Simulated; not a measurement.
## CoTe2 (1T sheet): how robust is the cRPA U?

Wanted: the sensitivity and cost of U and J for CoTe2 (1T sheet).

Calculated with an electronic-structure code; constrained RPA on PBEsol, plane waves, PAW.

### Step 1. Set-up

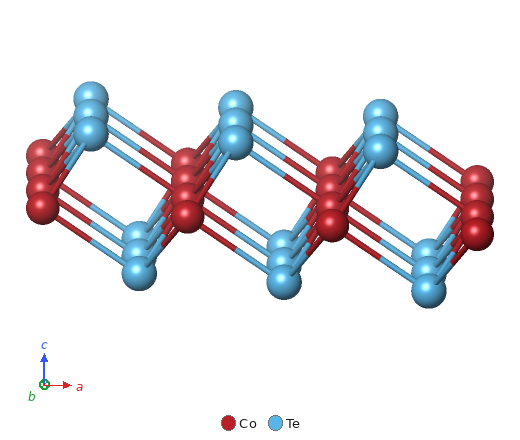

The starting structure, seen nearly edge on (cobalt red, tellurium blue). 3×3×1 cells are drawn. Some periodic images of atoms are drawn too.

The cell holds 3 atoms: 1 Co and 2 Te. Its edges and angles: a = 3.597 Å, b = 3.597 Å, c = 30.253 Å, α = 90.0°, β = 90.0°, γ = 120.0°. Vacuum lies along c.

The structure was relaxed with PBEsol. The structure was generated from a model, not taken from a measurement. The runs that relaxed it are not among those shown. The program's search for lower electronic states was switched off, so nothing shows that the state found is the lowest. Spin-orbit coupling is left out unless a step names it. The default PAW set here is soft_2. Its files were made with PBE. The Coulomb interaction is cut off across the vacuum.

### Step 2. Base: Co t2g + anion p, bands v9 to v1, 6×6×1 mesh, medium accuracy

Constrained RPA screens the interaction with every transition except those inside the target bands, which a later many-body model would treat itself.

Input file input.yaml:

```yaml
crystal:
  lattice:
    - [2.54367978, 0.0, -2.54367978]
    - [-2.54367978, 2.54367978, 0.0]
    - [17.46662, 17.46662, 17.46662]
  atoms:
    - { symbol: Co, position: [0.0, 0.0, 0.3177617107] }
    - { symbol: Te, position: [0.3333333333, 0.6666666667, 0.3645594067] }
    - { symbol: Te, position: [0.6666666667, 0.3333333333, 0.2709640147] }
  periodic: [true, true, false]
kpoints:
  mp_grid: { grid: [6, 6, 1] }
hamiltonian:
  xc: pbesol
scf:
  occupations: { method: gaussian, width: 0.08 }
  n_extra_bands: 19
  max_iter: 150
  lower_state_search: "off"
output:
  crpa:
    kmesh: [6, 6, 1]
    target_bands: [v9, v1]
    projections:
      - { species: Co, l: d, shell: 3, orbitals: [dxz, dyz, dxy] }
      - { species: Te, l: p, shell: 5 }
  local_orbitals:
    kmesh: [12, 12, 1]
    orbitals:
      - { species: Co, l: d, shell: 3, orbitals: [dxz, dyz, dxy] }
      - { species: Te, l: p, shell: 5 }
    window: { bands: [v9, v1] }
    seedname: lo
```

Run with:

```console
$ dft run input.yaml --threads 8 --pin off --max-ram 14745MiB --backend cpu --events-out ev --progress --plain --runs-dir out
```

Numbers of over 12 decimals in the logs are rounded to 6 here.

What it wrote:

```text
scf.n_extra_bands = 19 over 25 filled bands (N_el = 49.0): the run solves 44 bands
Engine: dft, aarch64-unknown-linux-gnu
Pseudopotentials: kind: paw
Pseudopotential: Co, paw, valence charge 17, recommended cutoff 420 eV (normal), Co.paw
Pseudopotential: Te, paw, valence charge 16, recommended cutoff 420 eV (normal), Te.paw
Functional definition: PBEsol
  exchange = pbesol_x
  correlation = pbesol_c
Crystal: 3 atoms, lattice volume = 339.043 Å³
Basis set: ecut = 420 eV, 6521 PW (Γ)
Bands: 44, of which v1, the nominal top of the filled ones, is band 25 counted from 1 (24 counted from 0)
Symmetry: 12 space group operations
Space group: P-3m1 (ITA 164), of the structure as read, at distance tolerance 7.0e-5 Å
k-points: 7 of 36
Non-local potential: Co, projectors of the file, l = 0: 3, l = 1: 2, l = 2: 3, l = 3: 1
Non-local potential: Te, projectors of the file, l = 0: 2, l = 1: 2, l = 2: 2, l = 3: 2
PAW form: soft (Blöchl's): semilocal exchange-correlation on the pseudo side does not see the compensation charge
PAW frozen core: Co, regenerated for the run's functional, and the local potential with it (the file was generated under x = pbe(κ = 0.804, μ = 0.219515), c = pbe(β = 0.066725))
PAW frozen core: Te, regenerated for the run's functional, and the local potential with it (the file was generated under x = pbe(κ = 0.804, μ = 0.219515), c = pbe(β = 0.066725))
PAW one-centre angular grid: Co, 590 points (default); XC on 64 Gauss nodes
PAW one-centre angular grid: Te, 590 points (default); XC on 64 Gauss nodes
Initial density: superposition of atomic densities (neutral atoms: chi_scale 0, normalization atom), corrected by the library's trained network
Initial wavefunctions: pseudopotential atomic-orbital guess
Functional: x = pbesol(κ = 0.804, μ = 0.123457), c = pbesol(β = 0.046)
SCF iter   1: F=—  HF=-18896.377468 eV  |F-HF|=—  |Δ(HF+E_count)|=         —  Δρ=5.59e-3  dr2=9.51e-2  ethr=1.77e-3  ⟨swp⟩=11.7  Hψ=2142  notcnv=0  defer=53
preconditioner: auto → LDOS  [insulator: Δε(μ)=0.302 eV  Ē_g=11.630 eV  σ=0.080 eV  W_gap=0.74  n_scr=18 (ndim 8)  ℏωp=9.2 eV  f_vac=0.771  D(μ)=2.74/eV (n_scr^D=10)  ε∞_Penn≈1.6  β→1.0]
SCF iter   2: F=—  HF=-18896.365518 eV  |F-HF|=—  |Δ(HF+E_count)|=   1.20e-2  Δρ=3.53e-3  dr2=2.01e-2  ethr=1.94e-4  ⟨swp⟩=3.9  Hψ=679  notcnv=0  defer=95
SCF iter   3: F=—  HF=-18896.368346 eV  |F-HF|=—  |Δ(HF+E_count)|=   2.83e-3  Δρ=1.86e-3  dr2=8.46e-3  ethr=4.10e-5  ⟨swp⟩=3.0  Hψ=463  notcnv=0  defer=95
SCF iter   4: F=—  HF=-18896.368394 eV  |F-HF|=—  |Δ(HF+E_count)|=   4.82e-5  Δρ=3.22e-4  dr2=6.97e-4  ethr=1.73e-5  ⟨swp⟩=3.0  Hψ=346  notcnv=0  defer=95
SCF iter   5: F=—  HF=-18896.368439 eV  |F-HF|=—  |Δ(HF+E_count)|=   4.49e-5  Δρ=1.62e-4  dr2=8.30e-5  ethr=1.42e-6  ⟨swp⟩=3.6  Hψ=419  notcnv=0  defer=95
[...]
cRPA screening: q 28/36 (q-point 15)
cRPA screening: q 30/36 (q-point 16)
cRPA screening: q 34/36 (q-point 17)
cRPA screening: q 36/36 (q-point 22)
SCF converged after 9 iterations
Free energy (F): -18896.368524 eV
Harris-Foulkes:  -18896.368524 eV  (|F-HF|=9.62e-9)
Internal energy: -18896.359545 eV  (E = F + TS)
E sigma→0 (E₀):  -18896.364035 eV
Entropy (-TS):   -0.008978 eV (-2.993 meV/atom)
Fermi energy:    -4.848871 eV
--- Per-component energies (eV) ---
  E_band       = -1594.971085
  E_kinetic    = 820.607545
  E_local      = -124676.255413  (includes V_loc(G=0)·N_el)
  E_nonlocal   = -155.715614
  E_hartree    = 62042.349848
  E_xc         = -405.486666
  E_vxc        = -414.185762  (∫ρ·V_xc dr)
  E_paw        = -10655.717509  (= ΣΔE_a)
  E_vpaw       = -1254.156857  (= ΣTr[D̂ρ^β])
  E_aug_tail   = -0.000340  (compensation charges beyond the density's cutoff)
  E_ewald      = 54132.920554
  E_core_change = 0.938050  (= ΣΔE_core)
  E_smearing   = -0.008978  (= −TS)
  E_closure    = 0.000000  (closes the sum)
  Σ components = -18896.368524   (vs F -18896.368524, Δ=0.00e0)
--- Band table (eV; the first three rows and the last of 7) ---
  k-point 0: bands = [... 21 lower, -5.7088, -5.6960, -3.4796, -3.4796, -1.9120, -1.9120, -0.6418, -0.3196, ... 15 higher]
  k-point 1: bands = [... 21 lower, -5.9189, -5.2558, -4.7733, -4.0457, -3.4549, -2.2162, -0.2045, 0.0554, ... 15 higher]
  k-point 2: bands = [... 21 lower, -6.3055, -5.9733, -5.3095, -5.1246, -3.4392, -2.4805, -0.5120, 0.6075, ... 15 higher]
  k-point 6: bands = [... 21 lower, -7.1620, -5.9724, -5.4090, -5.4090, -3.7936, -3.7936, -0.0024, 1.8988, ... 15 higher]
  the weakly bound empty levels are not read free of the cell's end (no_gap_told)
--- cRPA (band scheme, projected local orbitals): target bands 17..25 (1-based), 9 Wannier function(s), 6×6×1 mesh, 50 bands' worth read of 55 solved, ecut_chi 136.0 eV, v(q+G=0) probe_charge, pair densities all_electron ---
  χ-basis size per q: N_G = 1202..1258
  window electrons = 17.0000, filled by tetrahedron_uncorrected; constrained ε̄⁻¹(q = 0, 0) head = 0.467453; min gauge Gram eig = 0.2173
  Kanamori averages over each shell's own Wannier functions (sites counted from 0, functions from 1):
  Each shell's averages of U are screened by what lies outside the whole window alone: parameters of one model of all the shells.
    Site 0, 3D, 3 of 5 d orbitals (Wannier functions 1, 2, 3; wannier90's mr 2, 3, 5):
      screened: U = 3.1727 eV, U' = 2.0385 eV, J = 0.5612 eV
      screened, to within: U = 7.2e-3 eV, U' = 7.2e-3 eV, J = 1.2e-3 eV
      bare: V = 21.7601 eV, V' = 20.1826 eV, J = 0.7821 eV
    Site 1, 5P, 3 of 3 p orbitals (Wannier functions 4, 5, 6; wannier90's mr 1, 2, 3):
      screened: U = 2.3503 eV, U' = 1.6312 eV, J = 0.2006 eV
      screened, to within: U = 4.6e-3 eV, U' = 4.6e-3 eV, J = 6.0e-4 eV
      bare: V = 9.4353 eV, V' = 7.4264 eV, J = 0.3701 eV
    Site 2, 5P, 3 of 3 p orbitals (Wannier functions 7, 8, 9; wannier90's mr 1, 2, 3):
      screened: U = 2.3503 eV, U' = 1.6312 eV, J = 0.2006 eV
      screened, to within: U = 4.6e-3 eV, U' = 4.6e-3 eV, J = 6.0e-4 eV
      bare: V = 9.4353 eV, V' = 7.4264 eV, J = 0.3701 eV
  Hermiticity witness max|P − P†| over intra, direct and exchange elements: 1.15e-14 eV (screened), 1.10e-16 eV (bare)
  Reality witness max|Im| over intra, direct and exchange elements: 3.57e-12 eV (screened), 9.61e-12 eV (bare)
```

Elapsed: 6.8 min, on 8 threads of Arm Neoverse V2, shared host; peak memory 3.1 GiB; 53 min of CPU time.

This step gave:

```yaml
u: 3.173 eV
u_prime_inter_orbital: 2.038 eV
j: 0.5612 eV
bare_v: 21.76 eV
bare_j: 0.7821 eV
stated_bound_on_u: 0.007159 eV
u_over_bare_v: 0.1458
electrons_in_the_window: 17.00
head_of_the_constrained_inverse_dielectric_matrix: 0.4675
least_eigenvalue_of_the_projection_s_overlap: 0.2173
target_functions: 9
bands_in_the_sums: 50
r_m_s_miss_of_the_model_bands: 0.004699 eV
width_of_the_target_bands: 7.388 eV
weight_of_the_projected_orbitals_in_the_window: 0.9428
```

On the Co t2g shell, screening brings the on-site interaction from 21.8 eV down to U = 3.17 eV.

### Step 3. Changed: 3×3×1 mesh

Edit input.yaml of step 2 so:

```diff
@@ -21,3 +21,3 @@
   crpa:
-    kmesh: [6, 6, 1]
+    kmesh: [3, 3, 1]
     target_bands: [v9, v1]
@@ -26,8 +26 @@
       - { species: Te, l: p, shell: 5 }
-  local_orbitals:
-    kmesh: [12, 12, 1]
-    orbitals:
-      - { species: Co, l: d, shell: 3, orbitals: [dxz, dyz, dxy] }
-      - { species: Te, l: p, shell: 5 }
-    window: { bands: [v9, v1] }
-    seedname: lo
```

What it wrote:

```text
[...]
Crystal: 3 atoms, lattice volume = 339.043 Å³
Basis set: ecut = 420 eV, 6521 PW (Γ)
Bands: 44, of which v1, the nominal top of the filled ones, is band 25 counted from 1 (24 counted from 0)
Symmetry: 12 space group operations
[...]
k-points: 7 of 36
[...]
SCF iter   1: F=—  HF=-18896.377468 eV  |F-HF|=—  |Δ(HF+E_count)|=         —  Δρ=5.59e-3  dr2=9.51e-2  ethr=1.77e-3  ⟨swp⟩=11.7  Hψ=2142  notcnv=0  defer=53
[...]
SCF iter   9: F=-18896.368524 eV  HF=-18896.368524 eV  |F-HF|=9.62e-9  |Δ(HF+E_count)|=   1.08e-7  Δρ=1.95e-6  dr2=2.45e-8  ethr=2.04e-10  ⟨swp⟩=6.0  Hψ=945  notcnv=0
SCF 1 converged in 9 iterations: F = -18896.368524 eV  dr2 = 2.45e-8
[...]
NSCF: frozen V_eff on 3 k-points
[...]
cRPA screening: q 1/9
cRPA screening: q 2/9
cRPA screening: q 6/9 (q-point 5)
cRPA screening: q 8/9 (q-point 6)
SCF converged after 9 iterations
[...]
k-point 6: bands = [... 21 lower, -7.1620, -5.9724, -5.4090, -5.4090, -3.7936, -3.7936, -0.0024, 1.8988, ... 15 higher]
  the weakly bound empty levels are not read free of the cell's end (no_gap_told)
[...]
χ-basis size per q: N_G = 1206..1227
[...]
Site 0, 3D, 3 of 5 d orbitals (Wannier functions 1, 2, 3; wannier90's mr 2, 3, 5):
      screened: U = 3.5016 eV, U' = 2.3577 eV, J = 0.5664 eV
      screened, to within: U = 1.1e-2 eV, U' = 1.1e-2 eV, J = 1.6e-3 eV
      bare: V = 21.8031 eV, V' = 20.2259 eV, J = 0.7819 eV
    Site 1, 5P, 3 of 3 p orbitals (Wannier functions 4, 5, 6; wannier90's mr 1, 2, 3):
      screened: U = 2.6034 eV, U' = 1.8855 eV, J = 0.1977 eV
      screened, to within: U = 6.6e-3 eV, U' = 6.6e-3 eV, J = 7.9e-4 eV
      bare: V = 9.5772 eV, V' = 7.5749 eV, J = 0.3597 eV
    Site 2, 5P, 3 of 3 p orbitals (Wannier functions 7, 8, 9; wannier90's mr 1, 2, 3):
      screened: U = 2.6034 eV, U' = 1.8855 eV, J = 0.1977 eV
      screened, to within: U = 6.6e-3 eV, U' = 6.6e-3 eV, J = 7.9e-4 eV
      bare: V = 9.5772 eV, V' = 7.5749 eV, J = 0.3597 eV
[...]
[key lines of the parts left out:]
Free energy (F): -18896.368524 eV
Fermi energy:    -4.848871 eV
```

Wall time 48 s (8 threads); peak memory 2.9 GiB.

This step gave:

```yaml
u: 3.502 eV
u_prime_inter_orbital: 2.358 eV
j: 0.5664 eV
bare_v: 21.80 eV
bare_j: 0.7819 eV
stated_bound_on_u: 0.01042 eV
u_over_bare_v: 0.1606
electrons_in_the_window: 17.00
head_of_the_constrained_inverse_dielectric_matrix: 0.5152
least_eigenvalue_of_the_projection_s_overlap: 0.2173
target_functions: 9
bands_in_the_sums: 50
width_of_the_target_bands: 7.388 eV
weight_of_the_projected_orbitals_in_the_window: 0.9428
```

On the Co t2g shell, screening brings the on-site interaction from 21.8 eV down to U = 3.50 eV.

### Step 4. Changed: sums over states

Edit input.yaml of step 3 so:

```diff
@@ -21,3 +21,3 @@
   crpa:
-    kmesh: [3, 3, 1]
+    kmesh: [6, 6, 1]
     target_bands: [v9, v1]
@@ -26 +26,4 @@
       - { species: Te, l: p, shell: 5 }
+    accuracy: sum_over_states
+    n_empty_bands: 100
+    ecut_chi: 70
```

What it wrote:

```text
[...]
Crystal: 3 atoms, lattice volume = 339.043 Å³
Basis set: ecut = 420 eV, 6521 PW (Γ)
Bands: 44, of which v1, the nominal top of the filled ones, is band 25 counted from 1 (24 counted from 0)
Symmetry: 12 space group operations
[...]
k-points: 7 of 36
[...]
screened: U = 3.6188 eV, U' = 2.2833 eV, J = 0.6607 eV
      bare: V = 21.7601 eV, V' = 20.1826 eV, J = 0.7821 eV
    Site 1, 5P, 3 of 3 p orbitals (Wannier functions 4, 5, 6; wannier90's mr 1, 2, 3):
      screened: U = 2.4333 eV, U' = 1.6255 eV, J = 0.2129 eV
      bare: V = 9.4353 eV, V' = 7.4264 eV, J = 0.3701 eV
    Site 2, 5P, 3 of 3 p orbitals (Wannier functions 7, 8, 9; wannier90's mr 1, 2, 3):
      screened: U = 2.4333 eV, U' = 1.6255 eV, J = 0.2129 eV
      bare: V = 9.4353 eV, V' = 7.4264 eV, J = 0.3701 eV
[...]
[key lines of the parts left out:]
SCF converged after 9 iterations
Free energy (F): -18896.368524 eV
Fermi energy:    -4.848871 eV
```

It took 27 s on 8 threads; peak memory 1.6 GiB; 3.3 min of CPU time.

This variant gives U = 3.62 eV against 3.17 eV. It is a finite sum over empty states with no bound on its error and stays out of the table below.

### Step 5. Changed: accuracy high

Edit input.yaml of step 4 so:

```diff
@@ -26,4 +26,2 @@
       - { species: Te, l: p, shell: 5 }
-    accuracy: sum_over_states
-    n_empty_bands: 100
-    ecut_chi: 70
+    accuracy: high
```

What it wrote:

```text
[...]
Crystal: 3 atoms, lattice volume = 339.043 Å³
Basis set: ecut = 420 eV, 6521 PW (Γ)
Bands: 44, of which v1, the nominal top of the filled ones, is band 25 counted from 1 (24 counted from 0)
Symmetry: 12 space group operations
[...]
k-points: 7 of 36
[...]
screened: U = 2.3511 eV, U' = 1.6313 eV, J = 0.2008 eV
      screened, to within: U = 2.9e-4 eV, U' = 2.9e-4 eV, J = 3.2e-5 eV
      bare: V = 9.4353 eV, V' = 7.4264 eV, J = 0.3701 eV
    Site 2, 5P, 3 of 3 p orbitals (Wannier functions 7, 8, 9; wannier90's mr 1, 2, 3):
      screened: U = 2.3511 eV, U' = 1.6313 eV, J = 0.2008 eV
      screened, to within: U = 2.9e-4 eV, U' = 2.9e-4 eV, J = 3.2e-5 eV
      bare: V = 9.4353 eV, V' = 7.4264 eV, J = 0.3701 eV
[...]
[key lines of the parts left out:]
SCF converged after 9 iterations
Free energy (F): -18896.368524 eV
Fermi energy:    -4.848871 eV
```

Elapsed: 10 min, on 8 threads; peak memory 3.3 GiB.

Numbers from this step:

| Property | Result |
| --- | --- |
| U | 3.174 eV |
| U prime (inter-orbital) | 2.039 eV |
| J | 0.5613 eV |
| bare V | 21.76 eV |
| bare J | 0.7821 eV |
| stated bound on U | 3.96e-4 eV |
| U over bare V | 0.1459 |
| electrons in the window | 17.00 |
| head of the constrained inverse dielectric matrix | 0.4675 |
| least eigenvalue of the projection's overlap | 0.2173 |
| target functions | 9 |
| bands in the sums | 50 |
| width of the target bands | 7.388 eV |
| weight of the projected orbitals in the window | 0.9428 |

On the Co t2g shell, screening brings the on-site interaction from 21.8 eV down to U = 3.17 eV.

### Step 6. Changed: spin-orbit coupling, which the program doesn't serve

This step: constrained RPA on PBEsol with spin-orbit coupling, plane waves, PAW.

Edit input.yaml of step 5 so:

```diff
@@ -19,2 +19,5 @@
   lower_state_search: "off"
+magnetization:
+  noncollinear: true
+  spin_orbit: true
 output:
@@ -26,2 +29 @@
       - { species: Te, l: p, shell: 5 }
-    accuracy: high
```

What it wrote:

```text
Error: output.crpa with magnetization.noncollinear: true — the cRPA pipeline runs scalar-band solve channels only (unpolarised or collinear) — spinor oscillator elements are not implemented; use a collinear or unpolarised deck, or drop the output.crpa: request
```

It took 0.02 s on 8 threads; peak memory 0.034 GiB.

The program refused the input before any cycle.

The program's message: “Error: output.crpa with magnetization.noncollinear: true — the cRPA pipeline runs scalar-band solve channels only (unpolarised or collinear) — spinor oscillator elements are not implemented; use a col …”

The fault put into this input: spin-orbit coupling, which the program doesn't serve.

### Step 7. Side by side

Times are wall times on 8 threads of Arm Neoverse V2, shared host, good to a factor of about two.

| run | bare V (eV) | U (eV) | J (eV) | bound on U (eV) | width (eV) | time |
| --- | --- | --- | --- | --- | --- | --- |
| target window | 21.76 | 3.173 | 0.561 | 0.0072 | 7.39 | 6.8 min |
| 3×3×1 mesh | 21.80 | 3.502 | 0.566 | 0.0104 | 7.39 | 48 s |
| accuracy high | 21.76 | 3.174 | 0.561 | 0.0004 | 7.39 | 10 min |

### Step 8. Summary of results

```json
{"target window": "U 3.17 eV, J 0.56 eV", "3×3×1 mesh": "U 3.50 eV, J 0.57 eV", "accuracy high": "U 3.17 eV, J 0.56 eV"}
```

What this shows: 3×3×1 mesh moves U by +0.33 eV at 0.12 times the time. Accuracy high moves U by +0.001 eV (within the solver's bounds, for the mean over orbitals). The printed bound covers the solver alone, not the mesh, and no denser mesh than the base was run. The parent state is non-magnetic and the interaction static (zero frequency); U depends on the window and the orbitals, so it belongs to this model alone. A window that holds the anion p bands defines a model with explicit ligands; its U belongs to that model and is not the U of DFT+U.

[Paths, hosts, dates, memory and timing lines, banners, echoed tables and standing remarks are left out of the program output.]

[Logs are printed without paths, hosts, clocks, repeated set-up lines and the standing remarks that a program may print on its own settings, such as how far it seeks lower states.]

[Runs of the session that timed out or met a known fault of the program may be left out.]

[Hosts, paths, dates, database ids (printed as entryN), source tags and the programs' standing remarks are cut or masked in the printed files.]
